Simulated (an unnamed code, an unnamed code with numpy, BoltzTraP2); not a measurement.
# Carriers in CdBr2 (invented, fluorite type), part 2 of 2

Wanted: the gap, valleys, effective masses and constant-relaxation-time transport of CdBr2 (invented, fluorite type).

unnamed code; DFT PBE, scalar-relativistic, plane waves, PAW.

So far, gap on the ground-state mesh (eV): step 2 (a first look on a coarse mesh) 0.260; step 3 (relaxing the structure) 0.243; step 4 (tighter thresholds) 0.244; step 5 (bands over the whole zone) 0.244. The relaxed cell has a = 7.010 Å (conventional setting).

### Step 6. Curvature at the band edges

Central differences along 13 directions give the curvature at each extremum. Two step lengths are used, which the caption names.

input.yaml reads:

```yaml
crystal:
  lattice:
    - [0.0, 3.5050034035, 3.5050034035]
    - [3.5050034035, 0.0, 3.5050034035]
    - [3.5050034035, 3.5050034035, 0.0]
  atoms:
    - { symbol: Cd, position: [0.0, 0.0, 0.0] }
    - { symbol: Br, position: [0.25, 0.25, 0.25] }
    - { symbol: Br, position: [0.75, 0.75, 0.75] }
kpoints:
  mp_grid: { grid: [10, 10, 10] }
hamiltonian:
  xc: pbe
scf:
  occupations: { method: gaussian, width: 0.01 }
  n_extra_bands: 9
output:
  eigenvalues: true
  eigenstates:
    kpoints:
      - [0.0, 0.0, 0.0]
      - [0.0, 0.004462709, 0.004462709]
      - [0.004462709, 0.0, 0.004462709]
      - [0.004462709, 0.004462709, 0.0]
      - [0.003155612, 0.003155612, 0.006311224]
      - [-0.003155612, 0.003155612, 0.0]
      - [0.003155612, 0.006311224, 0.003155612]
      - [-0.003155612, 0.0, 0.003155612]
      [... 98 more points cut here ...]
checkpoint:
  read: start.run
  write: ck
  compress: false
  write_wavefunctions: false
  write_every: 100000
```

Run with:

```
$ dft run input.yaml --threads 2 --pin off --max-ram 5120MiB --backend cpu --events-out ev --progress --plain --runs-dir out
```

Numbers of over 12 decimals in the logs are rounded to 6 here.

Output:

```text
[...]
Crystal: 3 atoms, lattice volume = 86.118 Å³
Basis set: ecut = 420 eV, 1687 PW (Γ)
Bands: 26, of which v1, the nominal top of the filled ones, is band 17 counted from 1 (16 counted from 0)
Symmetry: 48 space group operations
[...]
k-points: 47 of 1000
[...]
SCF iter   2: F=-13822.565097 eV  HF=-13822.565097 eV  |F-HF|=1.27e-11  |Δ(HF+E_count)|=   1.09e-8  Δρ=4.31e-7  dr2=1.08e-10  ethr=1.07e-12  ⟨swp⟩=6.7  Hψ=5150  notcnv=0
SCF 1 converged in 2 iterations: F = -13822.565097 eV  dr2 = 1.08e-10
[...]
SCF converged after 2 iterations
Free energy (F): -13822.565097 eV
[...]
Internal energy: -13822.565097 eV  (E = F + TS)
E sigma→0 (E₀):  -13822.565097 eV
Fermi energy:    5.200239 eV
[...]
--- Band table (eV; the first three rows and the last of 47) ---
  k-point 0: bands = [... 13 lower, 3.0247, 4.2097, 4.2097, 4.2097, 5.3221, 9.8550, 9.8550, 9.8550, ... 5 higher]
  k-point 1: bands = [... 13 lower, 3.0142, 3.7890, 4.1527, 4.1527, 5.8871, 9.8975, 9.9923, 9.9923, ... 5 higher]
  k-point 2: bands = [... 13 lower, 2.9913, 3.3422, 4.0035, 4.0035, 6.7292, 10.1584, 10.3829, 10.3829, ... 5 higher]
  k-point 46: bands = [... 13 lower, 2.6622, 3.5713, 4.9279, 5.0653, 7.4482, 11.4553, 11.6053, 12.3031, ... 5 higher]
```

It took 6.8 s on 2 threads of Arm Neoverse V1, shared host; peak memory 0.37 GiB.

Numbers from this step:

```
gap                             : 0.2442 eV
least direct gap at the extrema : 1.112 eV
```

Principal masses from central differences at 0.008 and 0.03 1/Å; none where several bands meet, where no mass tensor could be fitted or where the gap at the point is too small for a parabola. Band extrema:

| band | point | k1 | k2 | k3 | valleys in the zone | degeneracy | E - E_VBM (eV) | direct gap there (eV) | m1 (m_e) | m2 (m_e) | m3 (m_e) | DOS mass of one valley (m_e) | conductivity mass (m_e) | non-parabolicity (1/eV) |
| --- | --- | --- | --- | --- | --- | --- | --- | --- | --- | --- | --- | --- | --- | --- |
| conduction | Γ | 0 | 0 | 0 | 1 | 1 | 0.2442 | 1.112 | 0.11 | 0.11 | 0.11 | 0.11 | 0.11 | 0.85 |
| valence | X | 0 | -0.5 | -0.5 | 3 | 1 | 0 | 1.874 | 0.441 | 21.7 | 21.7 | 5.91 | 1.27 | - |

Cartesian directions of the cell. Directional masses, by row:

| band | point | branch from the edge | offset from the edge (eV) | m along 100 (m_e) | m along 010 (m_e) | m along 001 (m_e) | m along 110 (m_e) | m along 101 (m_e) | m along 011 (m_e) | m along 111 (m_e) |
| --- | --- | --- | --- | --- | --- | --- | --- | --- | --- | --- |
| conduction | Γ | 1 | 0 | 0.11 | 0.11 | 0.11 | 0.11 | 0.11 | 0.11 | 0.11 |
| valence | X | 1 | 0 | 0.44 | 23.6 | 23.6 | 0.865 | 0.865 | 20.1 | 1.27 |

The band alignment (eV, zero at the valence-band maximum):

|  | energy (eV) |
| --- | --- |
| conduction Γ | 0.24 |
| valence X | 0.00 |

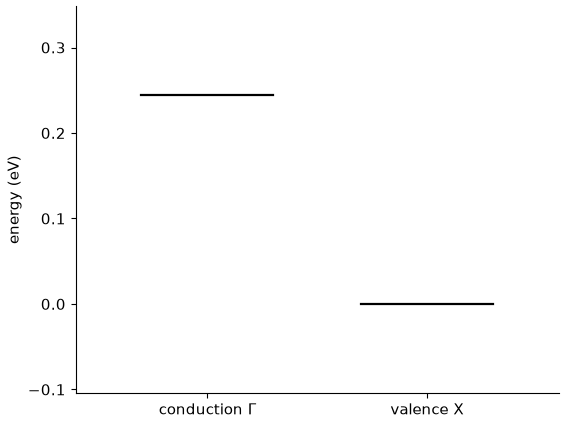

Band alignment.

The refined gap is 0.244 eV, within a few meV of the value on the ground-state mesh.

### Step 7. Transport from the interpolated bands

Boltzmann transport with one relaxation time: doping only moves the chemical potential, and τ drops out of the Seebeck and Hall coefficients.

This step: DFT PBE, scalar-relativistic, plane waves, PAW (unnamed code with numpy post-processing).

Numbers from this step:

- hole density-of-states mass at 300 K: 7.69 m_e, all valleys
- electron density-of-states mass at 300 K: 0.115 m_e, all valleys; rough where light
- gap used: 0.2442 eV

Rigid bands, constant relaxation time; rows that the mesh does not resolve are left out; x, y and z agree. Transport, by row, the first 40 of 44 rows:

| T (K) | doping (cm^-3, + holes) | mu - E_VBM (eV) | S x (uV/K) | sigma/tau x (1/(Ω m s)) | kappa_e/tau x (W/(m K s)) | S² sigma/tau x (W/(m K² s)) | R_H, B along z (cm³/C) | Lorenz number (1e-8 V²/K²) | conductivity mass (m_e) | minority/majority carriers | mean S with tau ~ 1/DOS (uV/K) |
| --- | --- | --- | --- | --- | --- | --- | --- | --- | --- | --- | --- |
| 300 | -1.00e21 | 1.52 | -8.3 | 5.41e19 | 3.95e14 | 3.73e9 | -0.00548 | 2.43 | 0.521 | 1.60e-26 | 7.4 |
| 300 | -3.00e20 | 1.045 | -12.8 | 2.72e19 | 1.98e14 | 4.46e9 | -0.0201 | 2.43 | 0.311 | 5.00e-18 | 5.7 |
| 300 | -1.00e20 | 0.7247 | -22.6 | 1.29e19 | 9.28e13 | 6.55e9 | -0.0617 | 2.4 | 0.219 | 3.60e-12 | 0.4 |
| 300 | -3.00e19 | 0.4976 | -42.5 | 5.05e18 | 3.59e13 | 9.11e9 | -0.208 | 2.37 | 0.167 | 7.80e-8 | -11.3 |
| 300 | -1.00e18 | 0.2542 | -214.4 | 2.33e17 | 1.68e12 | 1.07e10 | -6.07 | 2.4 | 0.125 | 0.028 | -182.2 |
| 300 | -1.00e17 | 0.2111 | -256.5 | 6.16e16 | 1.95e12 | 4.05e9 | -21.9 | 10.6 | - | 0.6 | -298 |
| 300 | 1.00e17 | 0.1977 | -186.8 | 4.20e16 | 2.65e12 | 1.47e9 | -28.9 | 21 | - | 0.61 | -338.7 |
| 300 | 1.00e18 | 0.1614 | 410.4 | 3.54e16 | 3.15e12 | 5.97e9 | -9.42 | 29.6 | - | 0.038 | -446.5 |
| 300 | 3.00e18 | 0.1338 | 581.3 | 7.96e16 | 1.70e12 | 2.69e10 | -0.121 | 7.12 | 1.07 | 0.0045 | -470.3 |
| 300 | 1.00e19 | 0.1026 | 521.5 | 2.55e17 | 1.58e12 | 6.93e10 | 0.174 | 2.07 | 1.11 | 4.10e-4 | -25.8 |
| 300 | 3.00e19 | 0.0738 | 430.9 | 7.61e17 | 3.62e12 | 1.41e11 | 0.0645 | 1.59 | 1.11 | 4.50e-5 | 322.5 |
| 300 | 1.00e20 | 0.0412 | 327.8 | 2.53e18 | 1.18e13 | 2.72e11 | 0.0194 | 1.55 | 1.11 | 3.80e-6 | 306.7 |
| 300 | 3.00e20 | 0.0084 | 233.6 | 7.57e18 | 3.67e13 | 4.13e11 | 0.00626 | 1.62 | 1.12 | 3.60e-7 | 221 |
| 300 | 1.00e21 | -0.0392 | 134.3 | 2.47e19 | 1.38e14 | 4.46e11 | 0.0016 | 1.87 | 1.14 | 1.70e-8 | 120.5 |
| 600 | -3.00e20 | 1.038 | -27 | 2.69e19 | 3.89e14 | 1.97e10 | -0.0202 | 2.41 | 0.314 | 7.90e-9 | 6.5 |
| 600 | -1.00e20 | 0.7161 | -44.8 | 1.26e19 | 1.78e14 | 2.54e10 | -0.0623 | 2.35 | 0.223 | 1.20e-5 | -4.5 |
| 600 | -3.00e19 | 0.4854 | -81.3 | 4.91e18 | 6.67e13 | 3.24e10 | -0.209 | 2.27 | 0.173 | 0.0034 | -38.3 |
| 600 | -1.00e19 | 0.364 | -121.1 | 2.07e18 | 3.88e13 | 3.04e10 | -0.556 | 3.12 | - | 0.097 | -96.6 |
| 600 | -3.00e18 | 0.3103 | -120.1 | 1.24e18 | 4.68e13 | 1.79e10 | -0.924 | 6.27 | - | 0.5 | -138 |
| 600 | -1.00e18 | 0.2959 | -106.9 | 1.08e18 | 5.26e13 | 1.23e10 | -1.04 | 8.13 | - | 0.8 | -151.7 |
| 600 | -1.00e17 | 0.2897 | -98.1 | 1.02e18 | 5.56e13 | 9.80e9 | -1.08 | 9.1 | - | 0.98 | -157.8 |
| 600 | 1.00e17 | 0.2884 | -95.9 | 1.01e18 | 5.63e13 | 9.25e9 | -1.09 | 9.33 | - | 0.98 | -159.1 |
| 600 | 1.00e18 | 0.2826 | -84.9 | 9.54e17 | 5.94e13 | 6.88e9 | -1.13 | 10.4 | - | 0.81 | -165.1 |
| 600 | 3.00e18 | 0.2707 | -54.4 | 8.63e17 | 6.62e13 | 2.55e9 | -1.18 | 12.8 | - | 0.54 | -178 |
| 600 | 1.00e19 | 0.2385 | 87.2 | 7.34e17 | 8.21e13 | 5.58e9 | -1.02 | 18.6 | - | 0.18 | -215.5 |
| 600 | 3.00e19 | 0.1899 | 335.8 | 9.47e17 | 7.35e13 | 1.07e11 | -0.254 | 12.9 | - | 0.031 | -272.3 |
| 600 | 1.00e20 | 0.1279 | 384.7 | 2.49e18 | 5.20e13 | 3.69e11 | 3.58e-4 | 3.48 | 1.13 | 0.0031 | -269.5 |
| 600 | 3.00e20 | 0.0675 | 310.1 | 7.26e18 | 8.87e13 | 6.98e11 | 0.0042 | 2.04 | 1.17 | 3.30e-4 | -11.8 |
| 600 | 1.00e21 | -0.0078 | 213.6 | 2.38e19 | 2.82e14 | 1.09e12 | 0.00129 | 1.97 | 1.18 | 2.30e-5 | 144.6 |
| 900 | -3.00e20 | 1.026 | -40.7 | 2.65e19 | 5.64e14 | 4.40e10 | -0.0205 | 2.36 | 0.319 | 1.20e-5 | 6.2 |
| 900 | -1.00e20 | 0.7021 | -66.5 | 1.23e19 | 2.57e14 | 5.46e10 | -0.0628 | 2.32 | 0.229 | 0.0024 | -14.5 |
| 900 | -3.00e19 | 0.4834 | -96.2 | 5.29e18 | 1.61e14 | 4.89e10 | -0.18 | 3.38 | - | 0.12 | -62.1 |
| 900 | -1.00e19 | 0.4083 | -84.1 | 3.62e18 | 1.98e14 | 2.56e10 | -0.266 | 6.08 | - | 0.52 | -90.9 |
| 900 | -3.00e18 | 0.3852 | -68.1 | 3.23e18 | 2.23e14 | 1.49e10 | -0.292 | 7.66 | - | 0.83 | -101.9 |
| 900 | -1.00e18 | 0.379 | -62.1 | 3.13e18 | 2.30e14 | 1.21e10 | -0.298 | 8.16 | - | 0.94 | -105 |
| 900 | -1.00e17 | 0.3763 | -59.3 | 3.10e18 | 2.34e14 | 1.09e10 | -0.3 | 8.38 | - | 0.99 | -106.4 |
| 900 | 1.00e17 | 0.3757 | -58.6 | 3.09e18 | 2.34e14 | 1.06e10 | -0.301 | 8.43 | - | 0.99 | -106.7 |
| 900 | 1.00e18 | 0.373 | -55.6 | 3.05e18 | 2.38e14 | 9.43e9 | -0.303 | 8.66 | - | 0.94 | -108.1 |
| 900 | 3.00e18 | 0.3673 | -48.6 | 2.97e18 | 2.45e14 | 7.01e9 | -0.307 | 9.17 | - | 0.83 | -111.2 |
| 900 | 1.00e19 | 0.3488 | -20.2 | 2.76e18 | 2.71e14 | 1.13e9 | -0.314 | 10.9 | - | 0.57 | -121.4 |

Mean of the diagonal. The Seebeck coefficient by p-type doping:

| p-type doping (cm^-3) | 300 K (μV/K) | 600 K (μV/K) | 900 K (μV/K) |
| --- | --- | --- | --- |
| 1.0e17 | -187 | -95.9 | -58.6 |
| 1.0e18 | 410 | -84.9 | -55.6 |
| 3.0e18 | 581 | -54.4 | -48.6 |
| 1.0e19 | 522 | 87.2 | -20.2 |
| 3.0e19 | 431 | 336 | 76.3 |
| 1.0e20 | 328 | 385 | 288 |
| 3.0e20 | 234 | 310 | 336 |
| 1.0e21 | 134 | 214 | 260 |

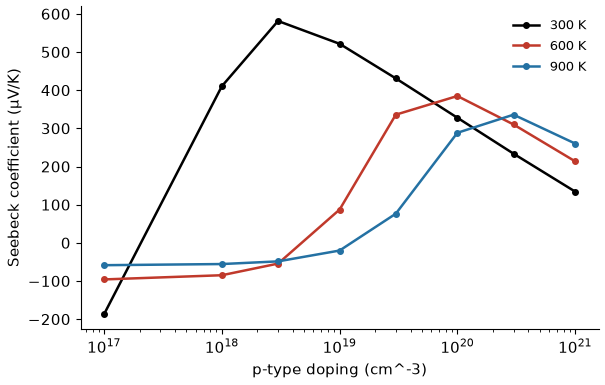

Seebeck coefficient against p-type doping.

The density of states by energy, zero at the valence-band maximum; read off at these points:

| energy (eV) | density of states (states/eV/cell) |
| --- | --- |
| -1.500 | 1.98 |
| -1.250 | 2.74 |
| -1.000 | 2.86 |
| -0.750 | 3.48 |
| -0.500 | 4.01 |
| -0.460 | 4.10 |
| -0.250 | 4.28 |
| -0.180 | 4.50 |
| 0.000 | 0.594 |
| 0.250 | 0.001 |
| 0.500 | 0.011 |
| 0.750 | 0.038 |
| 1.000 | 0.06 |
| 1.250 | 0.122 |
| 1.500 | 0.181 |

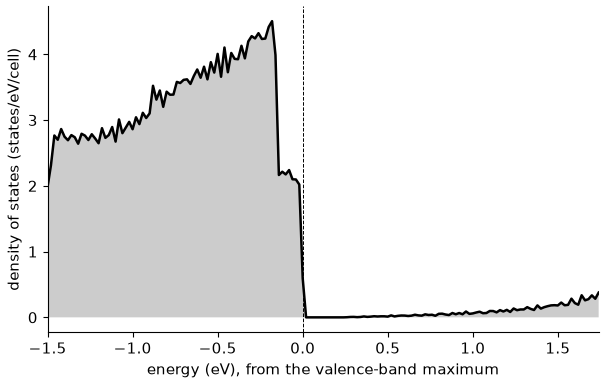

Density of states against energy.

The hot, lightly doped rows show conduction by both carriers. Its onset is set by the gap, which a semilocal level does not get right.

Settings: bands on 14×14×14 points, 692 star functions (5 a point), sums on 90×90×90; no shift of the gap.

The thermal density-of-states mass of electrons, 0.12 mₑ, agrees with 0.11 mₑ from the curvature and the valley count.

### Step 8. The same bands in BoltzTraP2

A public code on the same bands checks the own sums.

This step: DFT PBE, scalar-relativistic, plane waves, PAW; rigid bands, constant relaxation time (BoltzTraP2 26.3.1).

Run with:

```
$ btp2 -vv -n 2 interpolate -m 3 -e -0.1 -E 0.1 boltztrap.boltztrap
$ btp2 -vv -n 2 integrate interpolation.bt2 300:801:250
```

Output:

```text
[... loader messages cut ...]
INFO    │ successfully loaded a VASP calculation
INFO    │ Fermi energy: 0.191105
INFO    │ Number of independent second-order linear response tensors: 1
INFO    │ Nvalence (before BANDANA) = 34.0
INFO    │ BANDANA output
INFO    │ 11 0.018467 0.111156 True
INFO    │ 12 0.058047 0.111156 True
INFO    │ 13 0.065648 0.116657 True
INFO    │ 14 0.109226 0.180781 True
INFO    │ 15 0.127571 0.181114 True
INFO    │ 16 0.132094 0.186611 True
INFO    │ 17 0.195583 0.292496 True
INFO    │ Nvalence (after BANDANA chops off low and high lying bands) = 12.0
INFO    │ there are 104 irreducible k points in the input
INFO    │ 312 irreducible k points have been requested
INFO    │ 48 unique rotations
INFO    │ 14976 total k points in the sphere
INFO    │ 408 irreducible k points have been generated
INFO    │ the interpolation took 0.0659 s
INFO    │ about to save the results to <dir>
INFO    │ saving the results took 0.0272 s
INFO    │ successfully loaded a BT2 calculation
INFO    │ Fermi energy: 0.191105
INFO    │ sucessfully loaded interpolation.bt2
INFO    │ rebuilding the bands took 0.18 s
INFO    │ computing the DOS took 0.128 s
INFO    │ smoothing the DOS took 0.000729 s
INFO    │ Temperatures: [300. 550. 800.]
INFO    │ Fermi level from DFT: 0.191105
INFO    │ Refined Fermi level: 0.191279
INFO    │ Intrinsic chemical potential for each T: [0.19414917 0.19668689 0.19934414]
INFO    │ Chemical potentials: [0.04201496 0.04248957 0.04296417 0.04343878 0.04391339 0.044388
INFO    │  ...
INFO    │ computing the FD moments took 0.149 s
INFO    │ trace output file: interpolation.trace
INFO    │ conductivity/seebeck output file: interpolation.condtens
INFO    │ Hall coefficient output file: interpolation.halltens
INFO    │ JSON output file: interpolation.btj
```

Wall time 4.2 s (2 threads); peak memory 0.4 GiB; 4.4 s of CPU time.

Resolved: 1.6 or more steps of the interpolation mesh to the thermal or Fermi wavevector, and some 400 points in the thermal shell; interpolated between the rows of .condtens and .halltens to the stated doping; x, y and z agree. Transport, by row:

| T (K) | doping (cm^-3, + holes) | mu - E_VBM (eV) | S x (uV/K) | sigma/tau x (1/(Ω m s)) | kappa_e/tau x (W/(m K s)) | R_H xyz, B along z (cm³/C) | resolved by the mesh |
| --- | --- | --- | --- | --- | --- | --- | --- |
| 300 | -1.00e21 | 1.522 | -25.1 | 4.89e19 | 4.30e14 | -0.0059 | yes |
| 300 | -3.00e20 | 1.043 | -5.4 | 3.26e19 | 1.61e14 | -0.0168 | no |
| 300 | -1.00e20 | 0.7204 | 9.9 | 1.02e19 | 1.00e14 | -0.08 | no |
| 300 | -3.00e19 | 0.4871 | 8.2 | 5.18e18 | 2.98e13 | -0.209 | no |
| 300 | -1.00e19 | 0.3737 | -103.5 | 1.65e18 | 1.58e13 | -0.746 | no |
| 300 | -1.00e18 | 0.2565 | -234.1 | 2.66e17 | 1.13e12 | -5.18 | no |
| 300 | 1.00e18 | 0.1618 | 417.7 | 3.51e16 | 3.07e12 | -7.8 | yes |
| 300 | 1.00e19 | 0.1032 | 520.5 | 2.56e17 | 1.60e12 | 0.175 | yes |
| 300 | 3.00e19 | 0.0744 | 430 | 7.65e17 | 3.67e12 | 0.0644 | yes |
| 300 | 1.00e20 | 0.0417 | 326.9 | 2.55e18 | 1.19e13 | 0.0194 | yes |
| 300 | 3.00e20 | 0.0088 | 233.2 | 7.60e18 | 3.70e13 | 0.00624 | yes |
| 300 | 1.00e21 | -0.0389 | 134.3 | 2.48e19 | 1.37e14 | 0.00157 | no |
| 550 | -1.00e21 | 1.515 | -17.5 | 5.28e19 | 7.41e14 | -0.00559 | yes |
| 550 | -3.00e20 | 1.039 | -21.8 | 2.80e19 | 3.33e14 | -0.0194 | no |
| 550 | -1.00e20 | 0.7169 | -38.8 | 1.19e19 | 1.80e14 | -0.0667 | no |
| 550 | -3.00e19 | 0.4836 | -64 | 4.84e18 | 6.43e13 | -0.216 | no |
| 550 | -1.00e19 | 0.3615 | -125.3 | 1.99e18 | 2.93e13 | -0.589 | no |
| 550 | -1.00e18 | 0.2854 | -119.8 | 8.99e17 | 3.65e13 | -1.3 | no |
| 550 | 1.00e18 | 0.2666 | -89 | 7.36e17 | 4.38e13 | -1.5 | no |
| 550 | 1.00e19 | 0.2173 | 149.9 | 5.60e17 | 6.14e13 | -1.12 | yes |
| 550 | 3.00e19 | 0.17 | 382.7 | 8.59e17 | 4.75e13 | -0.161 | yes |
| 550 | 1.00e20 | 0.1124 | 381.6 | 2.48e18 | 3.84e13 | 0.00653 | yes |
| 550 | 3.00e20 | 0.0566 | 299.3 | 7.30e18 | 7.80e13 | 0.00457 | yes |
| 550 | 1.00e21 | -0.0141 | 202 | 2.39e19 | 2.60e14 | 0.0013 | yes |
| 800 | -1.00e21 | 1.504 | -23.3 | 5.31e19 | 1.05e15 | -0.0056 | yes |
| 800 | -3.00e20 | 1.031 | -35.5 | 2.68e19 | 5.01e14 | -0.0202 | yes |
| 800 | -1.00e20 | 0.7065 | -59.3 | 1.22e19 | 2.35e14 | -0.064 | no |
| 800 | -3.00e19 | 0.4775 | -93.5 | 4.98e18 | 1.14e14 | -0.199 | no |
| 800 | -1.00e19 | 0.3872 | -95.5 | 3.01e18 | 1.26e14 | -0.341 | no |
| 800 | -1.00e18 | 0.3503 | -71.5 | 2.41e18 | 1.55e14 | -0.411 | no |
| 800 | 1.00e18 | 0.343 | -62.8 | 2.31e18 | 1.62e14 | -0.422 | no |
| 800 | 1.00e19 | 0.3144 | -11.8 | 2.01e18 | 1.94e14 | -0.441 | no |
| 800 | 3.00e19 | 0.2698 | 125.8 | 1.86e18 | 2.32e14 | -0.335 | yes |
| 800 | 1.00e20 | 0.1957 | 332 | 2.86e18 | 1.94e14 | -0.0525 | yes |
| 800 | 3.00e20 | 0.1181 | 333.2 | 7.31e18 | 1.69e14 | 7.69e-4 | yes |
| 800 | 1.00e21 | 0.0237 | 247.4 | 2.37e19 | 3.71e14 | 0.00122 | yes |

Where its mesh resolves the carriers it lies within 17 µV/K of the own sums, in the mean over directions.

### Step 9. Outcome

```
gap                                                      : 0.244 eV, indirect
valence-band maximum                                     : X
conduction-band minimum                                  : Γ
electron masses (mₑ)                                     : 0.11, 0.11, 0.11
hole masses (mₑ)                                         : 0.441, 21.7, 21.7
hole valleys                                             : 3
Seebeck coefficient at 300 K, p-type 1e19 cm⁻³ (x, y, z) : 522, 522, 522 µV/K
```

**Reading.** CdBr2 (invented, fluorite type) has an indirect gap of 0.24 eV at this level, from X to Γ, with conductivity masses of 0.11 mₑ (from the curvature) for electrons and 1.3 mₑ for holes. The conduction valley is nearly isotropic. At 1e20 cm⁻³ and 300 K the power factor over τ is larger for holes, by a factor of 42; equal relaxation times are assumed, which favours heavy bands. At low doping and high temperature, carriers excited across this gap cut the Seebeck coefficient and raise the Lorenz number. BoltzTraP2 and the finer own interpolation differ by 1 µV/K in the median over 6 shared points, 17 at most. Semilocal functionals usually give gaps that are too small, and light masses that are too light along with them. Spin–orbit coupling is left out, which can shift and split bands of the heavier elements. The structure was built on a prototype and is not known to exist; its stability against other structures was not tested. An elastic constant combination is negative: this structure is mechanically unstable.

[Launcher and loader lines and one remark on files are left out of these logs.]

[Logs are printed without paths, hosts, clocks, repeated set-up lines and the standing remarks that a program may print on its own settings, such as how far it seeks lower states.]

[Hosts, paths, dates, database ids (printed as entryN), source tags and the programs' standing remarks are cut or masked in the printed files.]
